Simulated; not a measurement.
CH3BrO2Zn

```xyz
8

O     0.0641    0.6614    0.7258
C     0.6154   -0.6770    0.5265
O     0.3961   -0.9909   -0.7733
Zn   -0.5852    0.4293   -1.3958
Br   -1.8218    1.8472   -2.6033
H    -0.4643    0.7133    1.5277
H     1.6854   -0.6223    0.7663
H     0.1102   -1.3611    1.2260
```

Geometry: PBE0-D4/def2-TZVP.

These are results of RKS PBE0-D4/def2-TZVPP, not measurements.

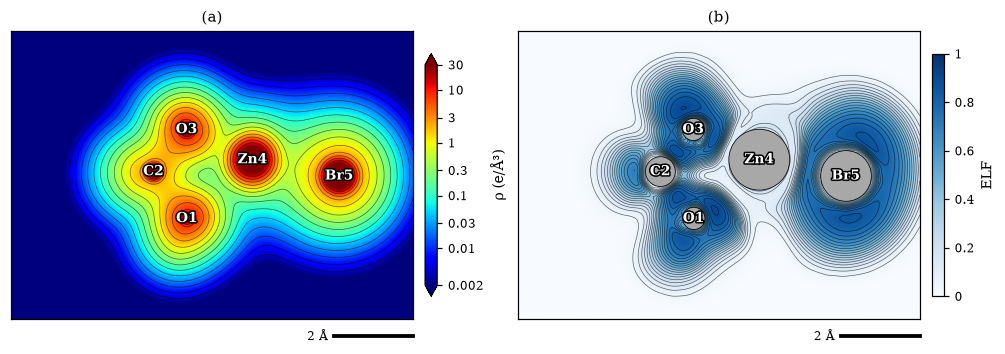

Figure 1. (a) total electron density; (b) ELF on the plane of atoms C2, O3 and Zn4. Grey discs cover the atomic cores in the ELF map.

**What do the fields say about this system?**

The plane passes through O, C, Zn and Br nuclei. C–O (1.36 Å): ρ at the midpoint is about 2.4 e/Å³; the ELF peaks at about 0.85 between the atoms, as expected for a polar covalent bond. Zn–O (1.84 Å): the density is about 0.8 e/Å³ at the midpoint; the ELF peaks at about 0.85 in the valence shell of O, 0.6 Å from its nucleus, and is about 0.20 at the midpoint. Zn–Br (2.24 Å): ρ at the midpoint is about 0.66 e/Å³; the ELF peaks at about 0.75 in the valence shell of Br, 1.0 Å from its nucleus, and is about 0.55 at the midpoint. C–O (1.46 Å): the density is about 1.8 e/Å³ at the midpoint, with its minimum of 1.6 e/Å³ about 0.5 Å from C; the ELF peaks at about 0.90 between the atoms, as expected for a polar covalent bond. The ELF also peaks beside Br5 and O3, away from the bonds: lone-pair regions.

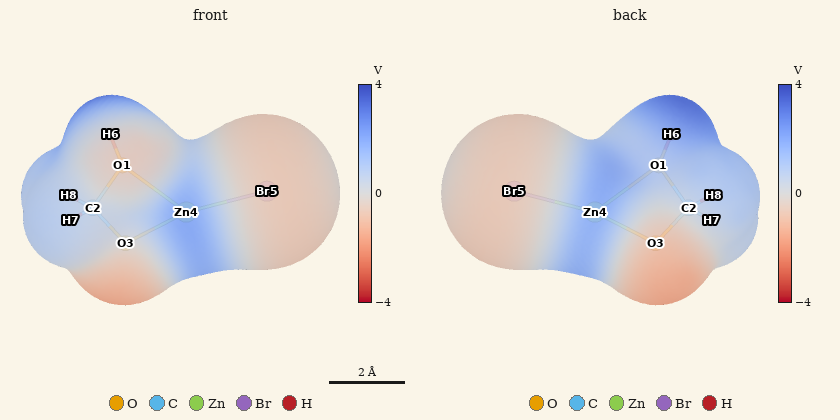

Figure 2. The molecular electrostatic potential painted on the density surface at 0.002 e/bohr³, seen from the front and from behind; the colour scale runs from red (negative) to blue (positive).

**Which sites attract a positive test charge, and which a negative one?**

A positive charge is drawn to the negative regions and a negative charge to the positive ones. The most negative region (about −1.5 V, or −35 kcal/mol for a unit charge) lies over O3, the most positive (about +3.2 V, or +74 kcal/mol for a unit charge) over H6. O3 is a likely acceptor of a hydrogen bond.

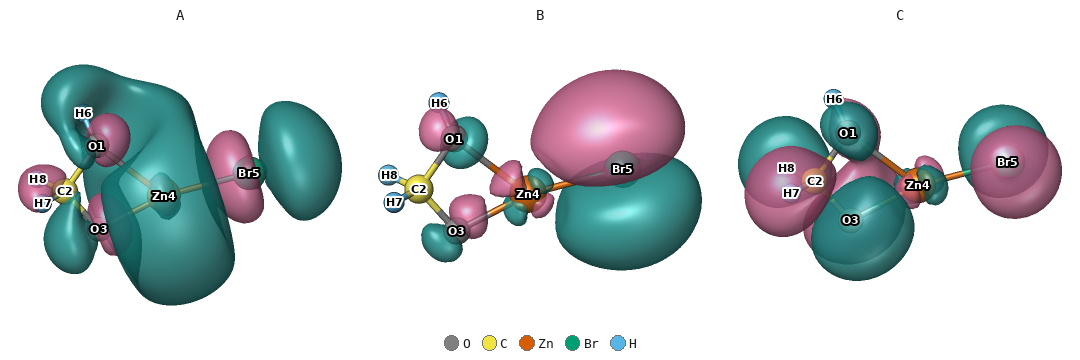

Figure 3. Three frontier orbitals at ±0.05 Å⁻³ᐟ² (teal and pink are the two phases), in no order.

**Order the three orbitals by energy and name them.**

B is the HOMO−1 (−8.17 eV). By Hirshfeld shares it lies mainly on Br5 (about 90 %) and Zn4 (about 10 %); largely a lone pair of Br5. C is the HOMO (−7.63 eV). Its weight (Hirshfeld) is mainly on O3 (about 55 %), C2 (about 10 %), Br5 (about 10 %), H8 (about 5 %), H7 (about 5 %) and Zn4 (about 5 %). A is the LUMO (−0.81 eV). Its weight (Hirshfeld) is mainly on Zn4 (about 55 %), Br5 (about 25 %) and O3 (about 10 %).

**What is the HOMO–LUMO gap?**

6.82 eV between the orbital energies.

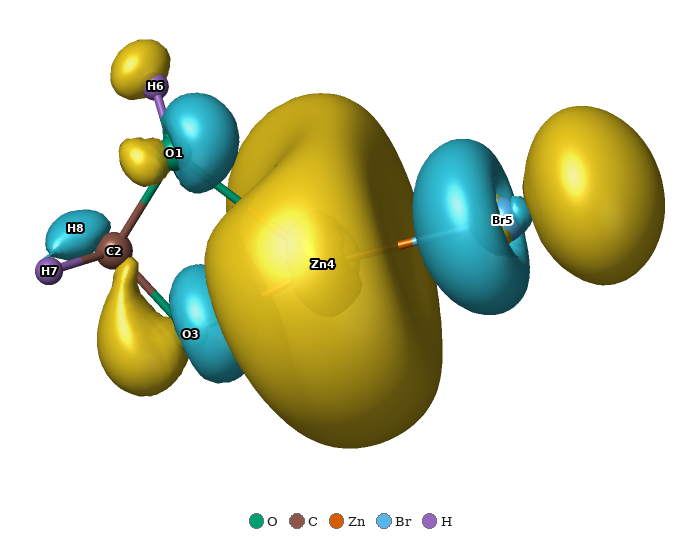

Figure 4. The LUMO at ±0.08 Å⁻³ᐟ² (yellow and cyan are the two phases), seen across its widest extent.

**Describe this orbital and give its energy.**

By Hirshfeld shares it lies mainly on Zn4 (about 55 %), Br5 (about 25 %) and O3 (about 10 %). Its energy is −0.81 eV.

Time and hardware: a run of the PBE0-D4/def2-TZVPP single point behind this (8 atoms in its input) needed 6 s (wall time) on 4 threads of Arm Neoverse V1. Launch command: `dft run in.yaml --threads 4 --pin off --events-out ev --progress --plain --max-ram 10444MiB`. The host was shared, so the time is rough. The program was a development build.
